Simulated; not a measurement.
SiH3F3: nudged elastic band

SiH3F3, computed with RKS CAM-B3LYP-D4/cc-pVDZ.

It belongs to a series of runs on one base structure; here: band between the two ends. Figures and captions count atoms from 1; the log counts them from 0 in places.

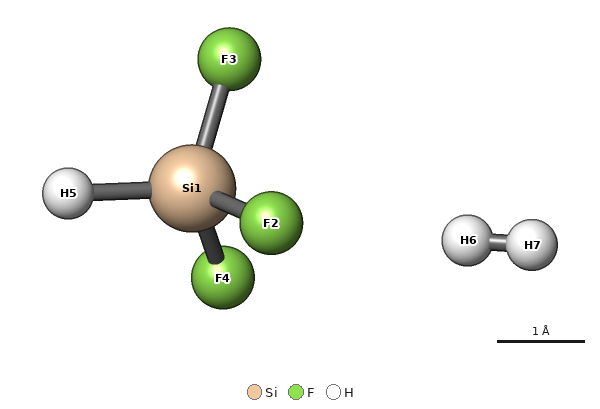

The starting structure (ball-and-stick view, seen at a tilt; atoms are numbered from 1 in the order of the input).

## Input
```yaml
crystal:
  periodic: [false, false, false]
  atoms:
    - { symbol: Si, position_ang: [0.020662, 1.105746, -0.499413] }
    - { symbol: F, position_ang: [0.696612, -0.247036, 0.083451] }
    - { symbol: F, position_ang: [-1.017261, 0.678951, -1.662716] }
    - { symbol: F, position_ang: [-0.823049, 1.792211, 0.696188] }
    - { symbol: H, position_ang: [1.049291, 2.016927, -1.014088] }
    - { symbol: H, position_ang: [0.146201, -2.340629, 1.045249] }
    - { symbol: H, position_ang: [-0.072456, -3.006171, 1.35133] }
basis:
  gaussian: { orbitals: cc-pVDZ }
hamiltonian:
  xc: cam_b3lyp
  dispersion: d4
neb:
  order_check: false
  images: 5
  f_tol: 0.03
  max_iterations: 60
  final_atoms:
    - { symbol: Si, position_ang: [-0.29876979, 0.16361164, -0.63743564] }
    - { symbol: F, position_ang: [1.28985994, -0.8016536, 1.32210319] }
    - { symbol: F, position_ang: [-1.41543, 0.87277941, -1.59419203] }
    - { symbol: F, position_ang: [-0.75138908, 0.58013495, 0.90242421] }
    - { symbol: H, position_ang: [1.00299105, 0.78875809, -0.93775077] }
    - { symbol: H, position_ang: [0.61464523, -0.30803007, 1.74252134] }
    - { symbol: H, position_ang: [-0.44190735, -1.29560142, -0.7976693] }
  initial_path:
    images:
      - { positions_ang: [[0.020662, 1.105746, -0.499413], [0.696612, -0.247036, 0.083451], [-1.017261, 0.678951, -1.662716], [-0.823049, 1.792211, 0.696188], [1.049291, 2.016927, -1.014088], [0.146201, -2.340629, 1.045249], [-0.072456, -3.006171, 1.35133]] }
      - { positions_ang: [[-0.01835707, 0.87085106, -0.44294563], [0.86356597, -0.27823712, 0.3897211], [-1.09570752, 0.57274383, -1.5884962], [-0.83073221, 1.56766881, 0.75100668], [1.03229929, 1.69146558, -1.00435841], [0.22518006, -1.95859013, 0.94273834], [-0.17624852, -2.46590303, 0.95233512]] }
      - { positions_ang: [[-0.05737613, 0.63595611, -0.38647827], [1.03051994, -0.30943823, 0.69599121], [-1.17415405, 0.46653667, -1.51427641], [-0.83841542, 1.34312662, 0.80582536], [1.01530757, 1.36600415, -0.99462882], [0.30415913, -1.57655126, 0.84022768], [-0.28004104, -1.92563506, 0.55334025]] }
      - { positions_ang: [[-0.0963952, 0.40106117, -0.3300109], [1.1974739, -0.34063935, 1.00226131], [-1.25260057, 0.3603295, -1.44005661], [-0.84609863, 1.11858443, 0.86064404], [0.99831586, 1.04054273, -0.98489923], [0.38313819, -1.19451239, 0.73771702], [-0.38383355, -1.38536709, 0.15434537]] }
      - { positions_ang: [[-0.1638534, 0.32191132, -0.43248582], [1.22826925, -0.49431076, 1.10887527], [-1.30687705, 0.53114614, -1.49143508], [-0.81452878, 0.93910127, 0.87457076], [0.99987426, 0.95661451, -0.96918308], [0.4603072, -0.89901828, 1.0726518], [-0.40319149, -1.3554452, -0.16299285]] }
      - { positions_ang: [[-0.23131159, 0.24276148, -0.53496073], [1.25906459, -0.64798218, 1.21548923], [-1.36115353, 0.70196278, -1.54281355], [-0.78295893, 0.75961811, 0.88849749], [1.00143265, 0.8726863, -0.95346692], [0.53747622, -0.60352418, 1.40758657], [-0.42254942, -1.32552331, -0.48033108]] }
      - { positions_ang: [[-0.29876979, 0.16361164, -0.63743564], [1.28985994, -0.8016536, 1.32210319], [-1.41543, 0.87277941, -1.59419203], [-0.75138908, 0.58013495, 0.90242421], [1.00299105, 0.78875809, -0.93775077], [0.61464523, -0.30803007, 1.74252134], [-0.44190735, -1.29560142, -0.7976693]] }
```

Run as:
```bash
dft run input.yaml --threads 2 --pin off --max-ram 3072MiB --backend cpu --events-out ev --progress --plain --runs-dir out
```

## Log
```
Engine: dft, aarch64-unknown-linux-gnu
Functional definition: CAM-B3LYP
  parameter alpha = 0.19
  parameter beta = 0.46
  parameter omega = 0.33/bohr
  parameter ac = 0.81
  exchange = (1 - alpha - beta)*b88_x + beta*b88_x_sr(omega) + alpha*exact_x + beta*exact_x_lr(omega)
  correlation = (1 - ac)*vwn5_c + ac*lyp_c
769 factors; integrals over basis functions are off by at most 2.7e-4 eV
228 factors; integrals over basis functions are off by at most 1.5e-5 eV
mean field evaluation 1: about -16075.8612 eV, gradient 4.7e1 eV
mean field evaluation 2: about -16074.1324 eV, gradient 6.0e1 eV
mean field evaluation 4: about -16079.2738 eV, gradient 2.5e-1 eV
mean field evaluation 8: about -16079.2940 eV, gradient 4.9e-3 eV
mean field -16079.29402378 eV, -590.9031564370 hartree, gradient 6.0e-5 eV, S^2 0.000000; 0 other end points of the search recorded, 0 dependent functions left out
the calculation of the forces begins
reference -16079.29413413 eV, -590.9031604922 hartree; 22, 22 occupied and 53, 53 virtual orbitals, 769 factors
771 factors; integrals over basis functions are off by at most 8.4e-4 eV
228 factors; integrals over basis functions are off by at most 1.3e-6 eV
mean field evaluation 16: about -16078.3468 eV, gradient 1.5e0 eV
mean field -16078.36673604 eV, -590.8690792412 hartree, gradient 7.1e-5 eV, S^2 0.000000; 0 other end points of the search recorded, 0 dependent functions left out
[... from here on the field's lines of each further geometry are left out, up to the last ...]
NEB iter   1: max|band force component| = 2.062e1 eV/Å  barrier→ = 2.8990 eV  barrier← = 1.9748 eV  Δτ_max = 0.2000 Å  (166 SCF iters)
NEB iter   2: max|band force component| = 2.100e0 eV/Å  barrier→ = 2.4793 eV  barrier← = 1.5551 eV  Δτ_max = 0.2000 Å  (143 SCF iters)
NEB iter   3: max|band force component| = 2.107e0 eV/Å  barrier→ = 2.0011 eV  barrier← = 1.0769 eV  Δτ_max = 0.1003 Å  (139 SCF iters)
NEB iter   4: max|band force component| = 2.865e0 eV/Å  barrier→ = 1.6811 eV  barrier← = 0.7568 eV  Δτ_max = 0.0501 Å  (128 SCF iters)
NEB iter   5: max|band force component| = 1.630e0 eV/Å  barrier→ = 1.6148 eV  barrier← = 0.6906 eV  Δτ_max = 0.0507 Å  (123 SCF iters)
NEB iter   6: max|band force component| = 8.898e-1 eV/Å  barrier→ = 1.5486 eV  barrier← = 0.6244 eV  Δτ_max = 0.0999 Å  (124 SCF iters)
NEB iter   7: max|band force component| = 5.307e-1 eV/Å  barrier→ = 1.5050 eV  barrier← = 0.5808 eV  CI = image 4  Δτ_max = 0.2000 Å  (123 SCF iters)
NEB iter   8: max|band force component| = 1.305e0 eV/Å  barrier→ = 1.7191 eV  barrier← = 0.7949 eV  CI = image 4  Δτ_max = 0.1001 Å  (130 SCF iters)
NEB iter   9: max|band force component| = 1.510e0 eV/Å  barrier→ = 1.8641 eV  barrier← = 0.9399 eV  CI = image 4  Δτ_max = 0.2000 Å  (127 SCF iters)
NEB iter  10: max|band force component| = 1.211e0 eV/Å  barrier→ = 2.2042 eV  barrier← = 1.2800 eV  CI = image 4  Δτ_max = 0.2000 Å  (127 SCF iters)
NEB iter  11: max|band force component| = 5.335e-1 eV/Å  barrier→ = 2.3013 eV  barrier← = 1.3770 eV  CI = image 4  Δτ_max = 0.1362 Å  (127 SCF iters)
NEB iter  12: max|band force component| = 3.114e-1 eV/Å  barrier→ = 2.2666 eV  barrier← = 1.3424 eV  CI = image 4  Δτ_max = 0.0467 Å  (124 SCF iters)
NEB iter  13: max|band force component| = 1.915e-1 eV/Å  barrier→ = 2.2608 eV  barrier← = 1.3366 eV  CI = image 4  Δτ_max = 0.0358 Å  (122 SCF iters)
NEB iter  14: max|band force component| = 9.803e-2 eV/Å  barrier→ = 2.2576 eV  barrier← = 1.3334 eV  CI = image 4  Δτ_max = 0.0212 Å  (118 SCF iters)
the calculation of the forces begins
reference -16078.17595561 eV, -590.8620681898 hartree; 22, 22 occupied and 53, 53 virtual orbitals, 772 factors
769 factors; integrals over basis functions are off by at most 1.2e-3 eV
228 factors; integrals over basis functions are off by at most 9.5e-7 eV
mean field -16077.03234105 eV, -590.8200411298 hartree, gradient 9.2e-6 eV, S^2 0.000000; 1 other end points of the search recorded, 0 dependent functions left out
the calculation of the forces begins
reference -16077.03243573 eV, -590.8200446090 hartree; 22, 22 occupied and 53, 53 virtual orbitals, 769 factors
NEB iter  15: max|band force component| = 2.753e-2 eV/Å  barrier→ = 2.2568 eV  barrier← = 1.3326 eV  CI = image 4  Δτ_max = 0.0000 Å  (238 SCF iters)
```

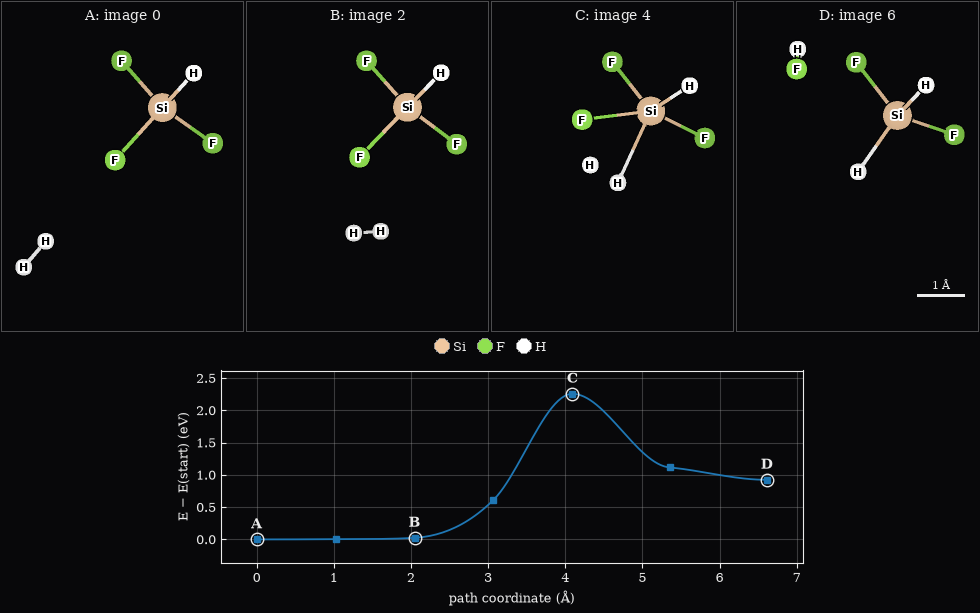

Images of the last band (counted from 0; ball-and-stick, seen at a tilt) above the energy along the path; the line is a cubic interpolation that uses the forces. The highest image is number 4, 2.257 eV above the start and 1.333 eV above the end (the climbing image); the end lies 0.924 eV above the start. The path is 6.61 Å long. The band converged in 15 iterations.

```
Total energy: -16077.10844829 eV, -590.8228380190 hartree
Atom 0 at    -0.071234     0.355030    -0.230800 Å, force     0.015977    -0.015438     0.016529 eV/Å
Atom 1 at     1.140515    -0.353966     1.043141 Å, force    -0.024512    -0.003719    -0.004142 eV/Å
Atom 2 at    -1.182521     0.236679    -1.435133 Å, force    -0.002230     0.001487     0.005897 eV/Å
Atom 3 at    -0.867401     1.196353     0.905478 Å, force     0.000724     0.007023    -0.004797 eV/Å
Atom 4 at     1.040460     1.012843    -0.931278 Å, force    -0.003678    -0.003207     0.000470 eV/Å
Atom 5 at     0.343324    -1.160392     0.638505 Å, force     0.026748     0.022238    -0.003256 eV/Å
Atom 6 at    -0.403142    -1.286548     0.010088 Å, force    -0.013028    -0.008385    -0.010700 eV/Å
Dipole moment:     0.222243    -0.293958    -0.075673 e Å
this run last wrote the band of iteration 15 to [file]
```

## The last band as extended XYZ (Å, eV, eV/Å)
```
7
Properties=species:S:1:pos:R:3:forces:R:3 image=0 energy=-16079.36520
Si    0.0207    1.1057   -0.4994    0.0063  -0.0067   0.0005
F     0.6966   -0.2470    0.0835   -0.0098   0.0126  -0.0053
F    -1.0173    0.6790   -1.6627    0.0053   0.0006   0.0042
F    -0.8230    1.7922    0.6962    0.0032  -0.0022  -0.0018
H     1.0493    2.0169   -1.0141   -0.0057  -0.0050   0.0027
H     0.1462   -2.3406    1.0452   -0.0039  -0.0101   0.0046
H    -0.0725   -3.0062    1.3513    0.0047   0.0108  -0.0049
7
Properties=species:S:1:pos:R:3:forces:R:3 image=1 energy=-16079.36089
Si    0.0898    1.0227   -0.3929    0.0011  -0.0013  -0.0013
F     1.0450   -0.0420    0.3683   -0.0030   0.0010   0.0004
F    -0.9104    0.1921   -1.3526   -0.0016   0.0041  -0.0013
F    -0.8002    1.7764    0.7265   -0.0005   0.0029  -0.0003
H     0.8929    1.9779   -1.1642    0.0017   0.0006  -0.0002
H     0.0764   -2.1652    0.8667    0.0006  -0.0014  -0.0002
H    -0.3935   -2.7619    0.9483    0.0017  -0.0059   0.0029
7
Properties=species:S:1:pos:R:3:forces:R:3 image=2 energy=-16079.34075
Si    0.1657    0.8689   -0.2951    0.0156   0.0252  -0.0020
F     1.2882   -0.0050    0.4764    0.0090   0.0004  -0.0224
F    -0.7765   -0.1163   -1.1659    0.0167  -0.0016   0.0027
F    -0.7606    1.5711    0.8290   -0.0035   0.0187  -0.0136
H     0.8082    1.8572   -1.1671   -0.0068   0.0441  -0.0005
H    -0.0568   -2.0461    0.8856   -0.0153  -0.0447   0.0165
H    -0.6681   -2.1298    0.4372   -0.0158  -0.0421   0.0194
7
Properties=species:S:1:pos:R:3:forces:R:3 image=3 energy=-16078.75285
Si    0.1151    0.6352   -0.1894    0.2621   0.3353   0.0402
F     1.2008   -0.1434    0.7645    0.0203   0.2491  -0.2717
F    -0.9764   -0.0204   -1.2089    0.3022  -0.2611   0.2194
F    -0.8142    1.3964    0.8931    0.0113   0.2114  -0.0229
H     0.9995    1.3827   -1.0715   -0.0014   0.4693  -0.0876
H     0.0354   -1.5865    0.6415   -0.4318  -0.5454  -0.0321
H    -0.5601   -1.6640    0.1707   -0.1628  -0.4586   0.1547
7
Properties=species:S:1:pos:R:3:forces:R:3 image=4 energy=-16077.10835
Si   -0.0712    0.3550   -0.2308    0.0160  -0.0154   0.0165
F     1.1405   -0.3540    1.0431   -0.0245  -0.0037  -0.0041
F    -1.1825    0.2367   -1.4351   -0.0022   0.0015   0.0059
F    -0.8674    1.1964    0.9055    0.0007   0.0070  -0.0048
H     1.0405    1.0128   -0.9313   -0.0037  -0.0032   0.0005
H     0.3433   -1.1604    0.6385    0.0267   0.0222  -0.0033
H    -0.4031   -1.2865    0.0101   -0.0130  -0.0084  -0.0107
7
Properties=species:S:1:pos:R:3:forces:R:3 image=5 energy=-16078.24976
Si   -0.3188    0.3061   -0.5346   -0.0349  -0.0123  -0.0345
F     1.3182   -0.5244    1.2578    0.0292  -0.0223   0.0253
F    -1.3832    0.6349   -1.7300   -0.0317   0.0550  -0.0363
F    -0.8905    1.0719    0.7889    0.0002  -0.0180  -0.0105
H     0.9782    0.8716   -0.9504   -0.0107  -0.0145  -0.0029
H     0.7263   -1.2030    1.4881    0.0528  -0.0070   0.1081
H    -0.4302   -1.1572   -0.3198   -0.0049   0.0191  -0.0493
7
Properties=species:S:1:pos:R:3:forces:R:3 image=6 energy=-16078.44098
Si   -0.2988    0.1636   -0.6374    0.0023  -0.0028   0.0082
F     1.2899   -0.8017    1.3221   -0.0070   0.0037   0.0056
F    -1.4154    0.8728   -1.5942    0.0013   0.0008   0.0033
F    -0.7514    0.5801    0.9024    0.0006   0.0000  -0.0090
H     1.0030    0.7888   -0.9378   -0.0032   0.0017  -0.0013
H     0.6146   -0.3080    1.7425    0.0065  -0.0039  -0.0058
H    -0.4419   -1.2956   -0.7977   -0.0006   0.0004  -0.0011
```

## Key numbers

| quantity | value |
| --- | --- |
| outcome | converged |
| highest image above the start | 2.257 eV |
| highest image above the end | 1.333 eV |
| hardware | 2 threads of Arm Neoverse V1, 24 GiB of memory available, shared host |
| wall time | 1.8 min (CPU time 3.4 min) |
| peak memory | 0.19 GiB |

## Notes

Whether the highest image is a saddle point, and of what order, was not checked.
